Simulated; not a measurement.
**GaCu: geometry relaxation (part 1 of 3)**

GaCu (P1, 16 atoms in the cell), computed with DFT PBE, scalar-relativistic, plane waves, PAW, no spin polarisation.

The structure was built on a prototype by a generator; it need not be a known phase. It belongs to a series of runs on one base structure; here: elements placed on the bcc lattice at random. Figures and captions count atoms from 1; the log counts them from 0 in places.

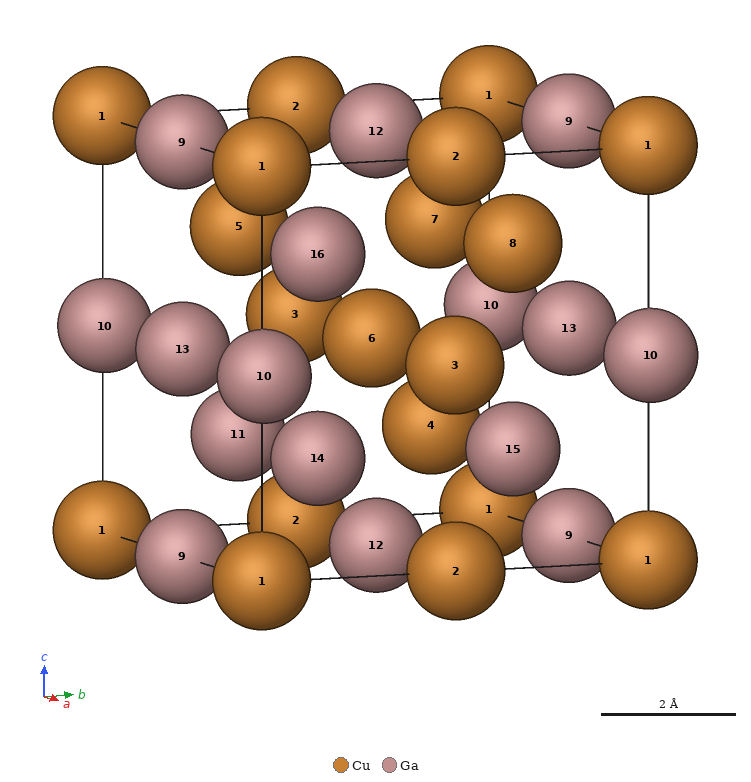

*The starting structure (spheres-only view of the cell of the calculation, seen slightly off an axis; atoms are numbered from 1 in the order of the input). An atom can appear more than once, as a periodic image.*

Input:
```yaml
crystal:
  lattice:
    - [6.28276132, 0.0, 0.0]
    - [0.0, 6.28276132, 0.0]
    - [0.0, 0.0, 6.28276132]
  atoms:
    - { symbol: Cu, position: [0.9997685218, 0.9992381005, 0.0031550298] }
    - { symbol: Cu, position: [0.0052918931, 0.4994885093, 0.002654947] }
    - { symbol: Cu, position: [0.0030096931, 0.497561115, 0.4989961027] }
    - { symbol: Cu, position: [0.2462210848, 0.7493490768, 0.2490224279] }
    - { symbol: Cu, position: [0.2472621466, 0.2519480122, 0.7531472134] }
    - { symbol: Cu, position: [0.4913494114, 0.4937754035, 0.5017526747] }
    - { symbol: Cu, position: [0.2461822323, 0.7572461657, 0.7453769239] }
    - { symbol: Cu, position: [0.7452790843, 0.7539828655, 0.7480100485] }
    - { symbol: Ga, position: [0.5034319916, 0.9986823701, 0.0014074284] }
    - { symbol: Ga, position: [0.0047303726, 0.0038411126, 0.4970554341] }
    - { symbol: Ga, position: [0.2484256489, 0.2484644044, 0.2529754125] }
    - { symbol: Ga, position: [0.5019732514, 0.5013620382, 0.0028849848] }
    - { symbol: Ga, position: [0.501076642, 0.0009478625, 0.5011565035] }
    - { symbol: Ga, position: [0.7521689429, 0.2466391628, 0.2558359153] }
    - { symbol: Ga, position: [0.7522886177, 0.7511255732, 0.2531095985] }
    - { symbol: Ga, position: [0.7484789561, 0.2481141318, 0.7478421276] }
  symmetry: { detect: false }
basis:
  ecutwfc: 420
kpoints:
  mp_grid: { grid: [2, 2, 2], shift: [0.5, 0.5, 0.5] }
hamiltonian:
  xc: pbe
scf:
  occupations: { method: gaussian, width: 0.1 }
  lower_state_search: "off"
output:
  forces: true
  stress: true
  eigenvalues: true
relax:
  adjacent_minimum: "off"
  f_tol: 0.04
  max_steps: 50
  cell: { stress_tol: 0.3 }
```

Machine: 4 threads of Intel Xeon @ 2.50GHz (Skylake/Cascade Lake), 189 GiB of memory available, shared host.

Launch command:
```bash
dft run input.yaml --threads 4 --pin off --max-ram 9216MiB --backend cpu --events-out ev --progress --plain --runs-dir out
```

What the program printed:
```
Engine: dft, x86_64-unknown-linux-gnu
Pseudopotentials: kind: paw
Pseudopotential: Cu, paw, valence charge 19, recommended cutoff 420 eV (normal), Cu.paw
Pseudopotential: Ga, paw, valence charge 13, recommended cutoff 420 eV (normal), Ga.paw
Functional definition: PBE
  parameter kappa = 0.804
  parameter beta = 0.06672455060314922
  exchange = pbe_x(kappa = kappa, mu = beta*pi^2/3)
  correlation = pbe_c(beta = beta)
Crystal: 16 atoms, lattice volume = 248.000 Å³
Basis set: ecut = 420 eV, 4945 PW (Γ), exchange–correlation on 90×90×90 points (8 copies of the dense FFT grid, shifted against one another)
Bands: 154, of which v1, the nominal top of the filled ones, is band 128 counted from 1 (127 counted from 0)
Symmetry: 1 space group operations
k-points: 4 of 8 (time reversal used)
Non-local potential: Cu, projectors of the file, l = 0: 3, l = 1: 2, l = 2: 3, l = 3: 1
Non-local potential: Ga, projectors of the file, l = 0: 2, l = 1: 2, l = 2: 3, l = 3: 1
PAW form: soft (Blöchl's): semilocal exchange-correlation on the pseudo side does not see the compensation charge
PAW one-centre angular grid: Cu, 590 points (default); XC on 64 Gauss nodes
PAW one-centre angular grid: Ga, 590 points (default); XC on 64 Gauss nodes
Initial density: superposition of atomic densities (neutral atoms: chi_scale 0, normalization atom), corrected by the library's trained network
Initial wavefunctions: pseudopotential atomic-orbital guess
Functional: x = pbe(κ = 0.804, μ = 0.2195149727645171), c = pbe(β = 0.06672455060314922)
SCF iter   1: F=—  HF=-83264.905738 eV  |F-HF|=—  |Δ(HF+E_count)|=         —  Δρ=4.53e-3  dr2=1.31e-1  ethr=1.77e-3  ⟨swp⟩=5.0  Hψ=1853  notcnv=0  defer=50
preconditioner: auto → Resta (q_TF=auto, 2.743 Å⁻¹)  ε∞=7.8  [insulator: Δε(μ)=0.301 eV  Ē_g=12.564 eV  σ=0.100 eV  W_gap=0.97  n_scr=80 (ndim 8)  ℏωp=32.7 eV  f_vac=0.000  D(μ)=0.73/eV (n_scr^D=0)  ε∞_Penn≈7.8]
SCF iter   2: F=—  HF=-83264.887324 eV  |F-HF|=—  |Δ(HF+E_count)|=   1.84e-2  Δρ=2.28e-3  dr2=3.94e-2  ethr=5.12e-5  ⟨swp⟩=1.0  Hψ=712  notcnv=0  defer=52
SCF iter   3: F=—  HF=-83264.879509 eV  |F-HF|=—  |Δ(HF+E_count)|=   7.81e-3  Δρ=1.32e-3  dr2=3.41e-3  ethr=1.54e-5  ⟨swp⟩=2.0  Hψ=763  notcnv=0  defer=52
SCF iter   4: F=—  HF=-83264.878589 eV  |F-HF|=—  |Δ(HF+E_count)|=   9.20e-4  Δρ=2.65e-4  dr2=1.57e-4  ethr=1.33e-6  ⟨swp⟩=2.0  Hψ=1022  notcnv=0  defer=52
SCF iter   5: F=—  HF=-83264.878615 eV  |F-HF|=—  |Δ(HF+E_count)|=   2.59e-5  Δρ=5.21e-5  dr2=7.33e-6  ethr=6.14e-8  ⟨swp⟩=2.0  Hψ=1055  notcnv=0  defer=52
SCF iter   6: F=—  HF=-83264.878518 eV  |F-HF|=—  |Δ(HF+E_count)|=   9.74e-5  Δρ=3.81e-5  dr2=2.19e-6  ethr=2.86e-9  ⟨swp⟩=2.0  Hψ=1028  notcnv=0  defer=52
SCF iter   7: F=—  HF=-83264.878517 eV  |F-HF|=—  |Δ(HF+E_count)|=   1.31e-6  Δρ=8.38e-6  dr2=1.61e-7  ethr=8.55e-10  ⟨swp⟩=2.0  Hψ=1000  notcnv=0  defer=52
SCF iter   8: F=-83264.878517 eV  HF=-83264.878517 eV  |F-HF|=2.31e-8  |Δ(HF+E_count)|=   2.85e-9  Δρ=3.84e-6  dr2=3.44e-8  ethr=3.91e-11  ⟨swp⟩=9.2  Hψ=2858  notcnv=0
SCF 1 converged in 8 iterations: F = -83264.878517 eV  dr2 = 3.44e-8
  greatest PAW one-centre occupation: 1.000 electrons in one spin orbital (limit 2), on the Cu atom at site 5 (counted from 0), in its partial waves of l = 0
relax step   1: F+E_penalty+E_count = -83264.87851657 eV  Δ(F+E_penalty+E_count) = +0.000e0 eV  max|allowed force component| = 8.581e-1 eV/Å  Δτ_max = 0.0000 Å  P = -5.052 GPa  Ω = 248.000 Å³  (8 SCF iters, dr2 threshold 1.00e-7 eV, accepted)
Crystal: 16 atoms, lattice volume = 231.709 Å³
Basis set: ecut = 420 eV, 4535 PW (Γ), exchange–correlation on 90×90×90 points (8 copies of the dense FFT grid, shifted against one another)
Initial density: handed on by an earlier stage of this run
Initial wavefunctions: those handed on with the density
iter 1 solved again at ethr=4.49e-4 eV; its pass at ethr=3.10e-3 eV (dr2=1.15e0 eV) is discarded
SCF iter   1: F=—  HF=-83266.201904 eV  |F-HF|=—  |Δ(HF+E_count)|=         —  Δρ=2.81e-2  dr2=1.15e0  ethr=4.49e-4  ⟨swp⟩=2.0  Hψ=3592  notcnv=0
preconditioner: auto → Resta (q_TF=auto, 2.774 Å⁻¹)  ε∞=7.9  [insulator: Δε(μ)=0.384 eV  Ē_g=12.881 eV  σ=0.100 eV  W_gap=0.99  n_scr=80 (ndim 8)  ℏωp=33.8 eV  f_vac=0.000  D(μ)=0.14/eV (n_scr^D=0)  ε∞_Penn≈7.9]
SCF iter   2: F=—  HF=-83266.018551 eV  |F-HF|=—  |Δ(HF+E_count)|=   1.83e-1  Δρ=7.66e-3  dr2=8.73e-2  ethr=4.48e-4  ⟨swp⟩=2.0  Hψ=900  notcnv=0
SCF iter   3: F=—  HF=-83265.992309 eV  |F-HF|=—  |Δ(HF+E_count)|=   2.62e-2  Δρ=4.22e-3  dr2=3.23e-2  ethr=3.41e-5  ⟨swp⟩=2.0  Hψ=987  notcnv=0
SCF iter   4: F=—  HF=-83265.988167 eV  |F-HF|=—  |Δ(HF+E_count)|=   4.14e-3  Δρ=7.62e-4  dr2=1.07e-3  ethr=1.26e-5  ⟨swp⟩=2.0  Hψ=746  notcnv=0
SCF iter   5: F=—  HF=-83265.988946 eV  |F-HF|=—  |Δ(HF+E_count)|=   7.80e-4  Δρ=4.87e-4  dr2=2.88e-4  ethr=4.18e-7  ⟨swp⟩=2.0  Hψ=1060  notcnv=0
SCF iter   6: F=—  HF=-83265.988837 eV  |F-HF|=—  |Δ(HF+E_count)|=   1.09e-4  Δρ=1.30e-4  dr2=3.18e-5  ethr=1.12e-7  ⟨swp⟩=2.0  Hψ=1057  notcnv=0
SCF iter   7: F=—  HF=-83265.988843 eV  |F-HF|=—  |Δ(HF+E_count)|=   5.65e-6  Δρ=4.29e-5  dr2=2.54e-6  ethr=1.24e-8  ⟨swp⟩=2.0  Hψ=1060  notcnv=0
SCF iter   8: F=-83265.988843 eV  HF=-83265.988844 eV  |F-HF|=9.44e-7  |Δ(HF+E_count)|=   6.39e-7  Δρ=1.79e-5  dr2=4.30e-7  ethr=6.25e-10  ⟨swp⟩=8.8  Hψ=3088  notcnv=0
SCF 2 converged in 8 iterations: F = -83265.988843 eV  dr2 = 4.30e-7
[... from here on the iterations of each SCF are left out, up to the last one ...]
relax step   2: F+E_penalty+E_count = -83265.98884268 eV  Δ(F+E_penalty+E_count) = -1.110e0 eV  max|allowed force component| = 2.258e-1 eV/Å  Δτ_max = 0.1671 Å  P = -0.030 GPa  Ω = 231.709 Å³  energy of the carried Pulay correction = +6.908e-3 eV  (8 SCF iters, dr2 threshold 1.60e-6 eV, accepted)
Crystal: 16 atoms, lattice volume = 230.868 Å³
Basis set: ecut = 420 eV, 4523 PW (Γ), exchange–correlation on 90×90×90 points (8 copies of the dense FFT grid, shifted against one another)
preconditioner: auto → Resta (q_TF=auto, 2.776 Å⁻¹)  ε∞=7.8  [insulator: Δε(μ)=0.473 eV  Ē_g=12.969 eV  σ=0.100 eV  W_gap=1.00  n_scr=80 (ndim 8)  ℏωp=33.9 eV  f_vac=0.000  D(μ)=0.02/eV (n_scr^D=0)  ε∞_Penn≈7.8]
SCF 3 converged in 6 iterations: F = -83266.056278 eV  dr2 = 1.15e-6
relax step   3: F+E_penalty+E_count = -83266.05627837 eV  Δ(F+E_penalty+E_count) = -6.744e-2 eV  max|allowed force component| = 1.147e-1 eV/Å  Δτ_max = 0.0647 Å  P = +0.481 GPa  Ω = 230.868 Å³  energy of the carried Pulay correction = +7.277e-3 eV  (6 SCF iters, dr2 threshold 1.60e-6 eV, accepted)
Crystal: 16 atoms, lattice volume = 233.889 Å³
Basis set: ecut = 420 eV, 4561 PW (Γ), exchange–correlation on 90×90×90 points (8 copies of the dense FFT grid, shifted against one another)
preconditioner: auto → Resta (q_TF=auto, 2.770 Å⁻¹)  ε∞=7.8  [insulator: Δε(μ)=0.571 eV  Ē_g=12.916 eV  σ=0.100 eV  W_gap=1.00  n_scr=80 (ndim 8)  ℏωp=33.6 eV  f_vac=0.000  D(μ)=0.00/eV (n_scr^D=0)  ε∞_Penn≈7.8]
SCF 4 converged in 8 iterations: F = -83266.232108 eV  dr2 = 4.68e-7
relax step   4: F+E_penalty+E_count = -83266.23210779 eV  Δ(F+E_penalty+E_count) = -1.758e-1 eV  max|allowed force component| = 3.278e-1 eV/Å  Δτ_max = 0.2000 Å  P = -0.603 GPa  Ω = 233.889 Å³  energy of the carried Pulay correction = +5.957e-3 eV  (8 SCF iters, dr2 threshold 1.60e-6 eV, accepted)
Crystal: 16 atoms, lattice volume = 233.026 Å³
Basis set: ecut = 420 eV, 4547 PW (Γ), exchange–correlation on 90×90×90 points (8 copies of the dense FFT grid, shifted against one another)
preconditioner: auto → Resta (q_TF=auto, 2.771 Å⁻¹)  ε∞=7.8  [insulator: Δε(μ)=0.577 eV  Ē_g=12.949 eV  σ=0.100 eV  W_gap=1.00  n_scr=80 (ndim 8)  ℏωp=33.7 eV  f_vac=0.000  D(μ)=0.00/eV (n_scr^D=0)  ε∞_Penn≈7.8]
SCF 5 converged in 8 iterations: F = -83266.411245 eV  dr2 = 1.35e-6
relax step   5: F+E_penalty+E_count = -83266.41124539 eV  Δ(F+E_penalty+E_count) = -1.791e-1 eV  max|allowed force component| = 2.763e-1 eV/Å  Δτ_max = 0.1911 Å  P = -0.238 GPa  Ω = 233.026 Å³  energy of the carried Pulay correction = +6.332e-3 eV  (8 SCF iters, dr2 threshold 1.60e-6 eV, accepted)
Crystal: 16 atoms, lattice volume = 231.291 Å³
Basis set: ecut = 420 eV, 4515 PW (Γ), exchange–correlation on 90×90×90 points (8 copies of the dense FFT grid, shifted against one another)
preconditioner: auto → Resta (q_TF=auto, 2.775 Å⁻¹)  ε∞=7.8  [insulator: Δε(μ)=0.541 eV  Ē_g=12.990 eV  σ=0.100 eV  W_gap=1.00  n_scr=80 (ndim 8)  ℏωp=33.8 eV  f_vac=0.000  D(μ)=0.00/eV (n_scr^D=0)  ε∞_Penn≈7.8]
SCF 6 converged in 8 iterations: F = -83266.523757 eV  dr2 = 1.53e-7
relax step   6: F+E_penalty+E_count = -83266.52375689 eV  Δ(F+E_penalty+E_count) = -1.125e-1 eV  max|allowed force component| = 1.357e-1 eV/Å  Δτ_max = 0.2000 Å  P = -0.209 GPa  Ω = 231.291 Å³  energy of the carried Pulay correction = +7.092e-3 eV  (8 SCF iters, dr2 threshold 1.60e-6 eV, accepted)
Crystal: 16 atoms, lattice volume = 227.897 Å³
Basis set: ecut = 420 eV, 4469 PW (Γ), exchange–correlation on 90×90×90 points (8 copies of the dense FFT grid, shifted against one another)
preconditioner: auto → Resta (q_TF=auto, 2.782 Å⁻¹)  ε∞=7.8  [insulator: Δε(μ)=0.640 eV  Ē_g=13.096 eV  σ=0.100 eV  W_gap=1.00  n_scr=80 (ndim 8)  ℏωp=34.1 eV  f_vac=0.000  D(μ)=0.00/eV (n_scr^D=0)  ε∞_Penn≈7.8]
SCF 7 converged in 7 iterations: F = -83266.487821 eV  dr2 = 7.72e-7
relax step   7: F+E_penalty+E_count = -83266.48782140 eV  Δ(F+E_penalty+E_count) = +3.594e-2 eV  max|allowed force component| = 2.825e-1 eV/Å  Δτ_max = 0.1136 Å  P = +1.315 GPa  Ω = 227.897 Å³  energy of the carried Pulay correction = +8.593e-3 eV  (7 SCF iters, dr2 threshold 1.60e-6 eV, rejected (line search))
Crystal: 16 atoms, lattice volume = 230.753 Å³
Basis set: ecut = 420 eV, 4505 PW (Γ), exchange–correlation on 90×90×90 points (8 copies of the dense FFT grid, shifted against one another)
preconditioner: auto → Resta (q_TF=auto, 2.776 Å⁻¹)  ε∞=7.7  [insulator: Δε(μ)=0.542 eV  Ē_g=13.042 eV  σ=0.100 eV  W_gap=1.00  n_scr=80 (ndim 8)  ℏωp=33.9 eV  f_vac=0.000  D(μ)=0.00/eV (n_scr^D=0)  ε∞_Penn≈7.7]
SCF 8 converged in 10 iterations: F = -83266.554444 eV  dr2 = 2.09e-9
relax step   8: F+E_penalty+E_count = -83266.55444444 eV  Δ(F+E_penalty+E_count) = -3.069e-2 eV  max|allowed force component| = 6.960e-2 eV/Å  Δτ_max = 0.0568 Å  P = -0.087 GPa  Ω = 230.753 Å³  energy of the carried Pulay correction = +7.328e-3 eV  (10 SCF iters, accepted)
Crystal: 16 atoms, lattice volume = 230.218 Å³
Basis set: ecut = 420 eV, 4495 PW (Γ), exchange–correlation on 90×90×90 points (8 copies of the dense FFT grid, shifted against one another)
preconditioner: auto → Resta (q_TF=auto, 2.777 Å⁻¹)  ε∞=7.8  [insulator: Δε(μ)=0.586 eV  Ē_g=13.051 eV  σ=0.100 eV  W_gap=1.00  n_scr=80 (ndim 8)  ℏωp=33.9 eV  f_vac=0.000  D(μ)=0.00/eV (n_scr^D=0)  ε∞_Penn≈7.8]
SCF 9 converged in 7 iterations: F = -83266.571289 eV  dr2 = 9.19e-7
relax step   9: F+E_penalty+E_count = -83266.57128876 eV  Δ(F+E_penalty+E_count) = -1.684e-2 eV  max|allowed force component| = 6.075e-2 eV/Å  Δτ_max = 0.0929 Å  P = +0.079 GPa  Ω = 230.218 Å³  energy of the carried Pulay correction = +7.564e-3 eV  (7 SCF iters, dr2 threshold 1.60e-6 eV, accepted)
Crystal: 16 atoms, lattice volume = 230.308 Å³
Basis set: ecut = 420 eV, 4497 PW (Γ), exchange–correlation on 90×90×90 points (8 copies of the dense FFT grid, shifted against one another)
preconditioner: auto → Resta (q_TF=auto, 2.777 Å⁻¹)  ε∞=7.7  [insulator: Δε(μ)=0.506 eV  Ē_g=13.055 eV  σ=0.100 eV  W_gap=1.00  n_scr=80 (ndim 8)  ℏωp=33.9 eV  f_vac=0.000  D(μ)=0.01/eV (n_scr^D=0)  ε∞_Penn≈7.7]
SCF 10 converged in 7 iterations: F = -83266.568299 eV  dr2 = 2.37e-7
relax step  10: F+E_penalty+E_count = -83266.56829940 eV  Δ(F+E_penalty+E_count) = +2.989e-3 eV  max|allowed force component| = 1.071e-1 eV/Å  Δτ_max = 0.0568 Å  P = +0.015 GPa  Ω = 230.308 Å³  energy of the carried Pulay correction = +7.524e-3 eV  (7 SCF iters, dr2 threshold 3.76e-7 eV, rejected (line search))
Crystal: 16 atoms, lattice volume = 230.386 Å³
preconditioner: auto → Resta (q_TF=auto, 2.777 Å⁻¹)  ε∞=7.7  [insulator: Δε(μ)=0.575 eV  Ē_g=13.052 eV  σ=0.100 eV  W_gap=1.00  n_scr=80 (ndim 8)  ℏωp=33.9 eV  f_vac=0.000  D(μ)=0.00/eV (n_scr^D=0)  ε∞_Penn≈7.7]
SCF 11 converged in 8 iterations: F = -83266.575188 eV  dr2 = 2.41e-9
relax step  11: F+E_penalty+E_count = -83266.57518774 eV  Δ(F+E_penalty+E_count) = -3.899e-3 eV  max|allowed force component| = 2.014e-2 eV/Å  Δτ_max = 0.0270 Å  P = -0.027 GPa  Ω = 230.386 Å³  energy of the carried Pulay correction = +7.490e-3 eV  (8 SCF iters, accepted)
Basis set: ecut = 420 eV, 4495 PW (Γ), exchange–correlation on 90×80×90 points (8 copies of the dense FFT grid, shifted against one another)
Initial wavefunctions: pseudopotential atomic-orbital guess (no wavefunctions were taken with the density)
iter 1 solved again at ethr=1.01e-8 eV; its pass at ethr=3.10e-3 eV (dr2=2.58e-5 eV) is discarded
SCF iter   1: F=—  HF=-83266.564175 eV  |F-HF|=—  |Δ(HF+E_count)|=         —  Δρ=2.70e-4  dr2=1.87e-5  ethr=1.01e-8  ⟨swp⟩=3.2  Hψ=3670  notcnv=0
preconditioner: auto → Resta (q_TF=auto, 2.777 Å⁻¹)  ε∞=7.7  [insulator: Δε(μ)=0.570 eV  Ē_g=13.052 eV  σ=0.100 eV  W_gap=1.00  n_scr=80 (ndim 8)  ℏωp=33.9 eV  f_vac=0.000  D(μ)=0.00/eV (n_scr^D=0)  ε∞_Penn≈7.7]
SCF iter   2: F=—  HF=-83266.564346 eV  |F-HF|=—  |Δ(HF+E_count)|=   1.71e-4  Δρ=2.06e-4  dr2=3.70e-5  ethr=7.31e-9  ⟨swp⟩=2.0  Hψ=1124  notcnv=0
SCF iter   3: F=—  HF=-83266.564439 eV  |F-HF|=—  |Δ(HF+E_count)|=   9.30e-5  Δρ=5.32e-5  dr2=1.53e-6  ethr=7.31e-9  ⟨swp⟩=2.0  Hψ=1000  notcnv=0
SCF iter   4: F=—  HF=-83266.564444 eV  |F-HF|=—  |Δ(HF+E_count)|=   5.70e-6  Δρ=8.76e-6  dr2=8.50e-8  ethr=5.98e-10  ⟨swp⟩=2.0  Hψ=1092  notcnv=0
SCF iter   5: F=—  HF=-83266.564444 eV  |F-HF|=—  |Δ(HF+E_count)|=   2.30e-7  Δρ=4.17e-6  dr2=1.78e-8  ethr=3.32e-11  ⟨swp⟩=2.0  Hψ=1127  notcnv=0
SCF iter   6: F=—  HF=-83266.564444 eV  |F-HF|=—  |Δ(HF+E_count)|=   1.72e-8  Δρ=2.34e-6  dr2=7.42e-9  ethr=2.25e-12  ⟨swp⟩=5.0  Hψ=2308  notcnv=0
SCF iter   7: F=-83266.564444 eV  HF=-83266.564444 eV  |F-HF|=6.55e-10  |Δ(HF+E_count)|=   3.90e-9  Δρ=6.86e-7  dr2=7.00e-10  ethr=2.25e-12  ⟨swp⟩=4.0  Hψ=1729  notcnv=0
SCF 12 converged in 7 iterations: F = -83266.564444 eV  dr2 = 7.00e-10
relax step  12: F+E_penalty+E_count = -83266.56444446 eV  Δ(F+E_penalty+E_count) = +1.074e-2 eV  max|allowed force component| = 1.999e-2 eV/Å  Δτ_max = 0.0000 Å  P = -0.001 GPa  Ω = 230.386 Å³  stress off target by 8.72e-2 GPa  SCF on the basis re-selected at this cell (its energy is not comparable with the rows above)  (7 SCF iters)
```

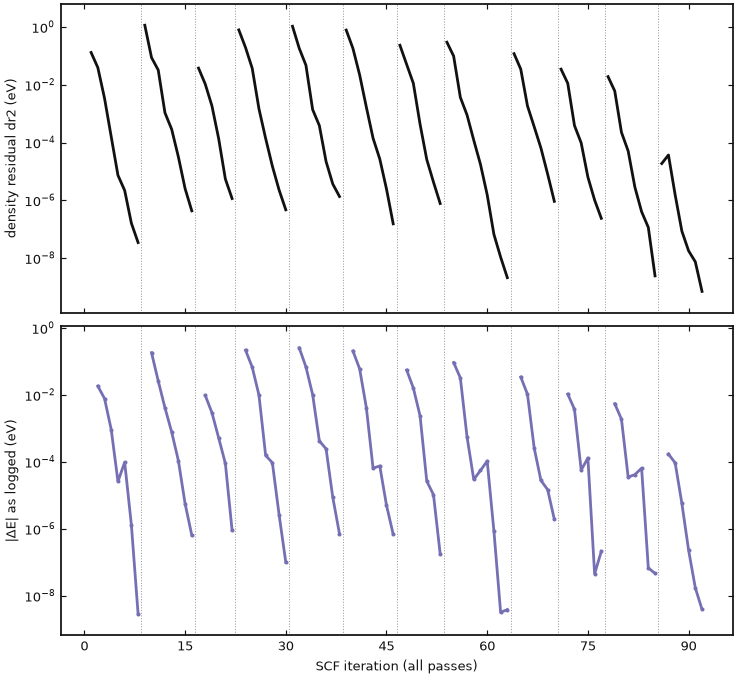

*Convergence of the self-consistent field: density residual dr2 and size of the energy change against the SCF iteration. The dotted lines part the SCF passes of the relaxation: geometry steps, rejected trials and re-solves on a re-selected basis.*

The 12 passes take 6 to 10 iterations each, 92 in all.

The PBE cell relaxation behind this (16 atoms in its input) took 2.6 min of wall time on 4 threads of Intel Xeon at 2.5 GHz (Skylake/Cascade Lake). The machine was shared with other jobs. The program was a development build.
